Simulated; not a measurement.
# Transmission over the surface Brillouin zone: Σ5(210) grain boundary in fcc Ag with C (interstitial)

Electrons pass Σ5(210) grain boundary in fcc Ag with C (interstitial) along the stacking direction (PBE). Each point is one wave vector in the plane, which is kept on the way through; one spin is counted, at the Fermi level. The mesh has 18 × 18 points. The cell repeats in the plane, so there is one such atom to every 19 Å².

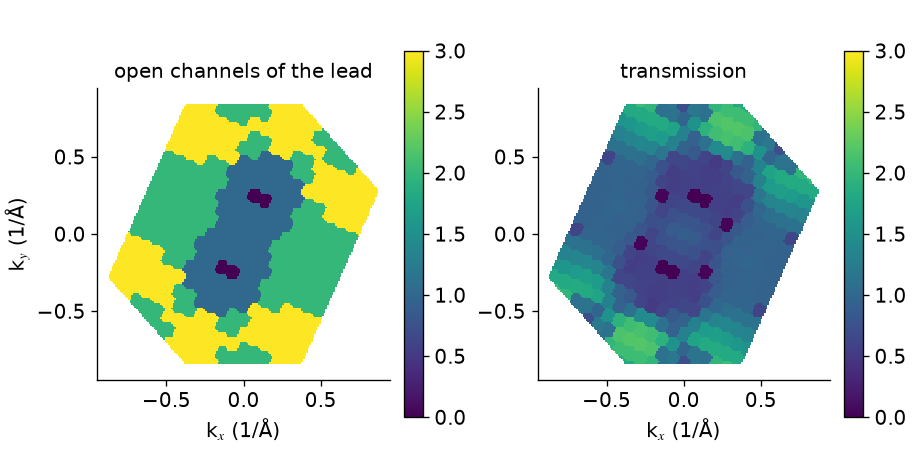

Averaged over the zone the lead offers 2.13 channels a cell and 1.1 pass, 51 %.

Values given without a source come from calculations.

Run time: 17 min on 4 threads of Arm Neoverse V2, shared host (SCF and transmission, PBE, Ag47C, 48 atoms, k-mesh 7×7×1, cutoff 420 eV).
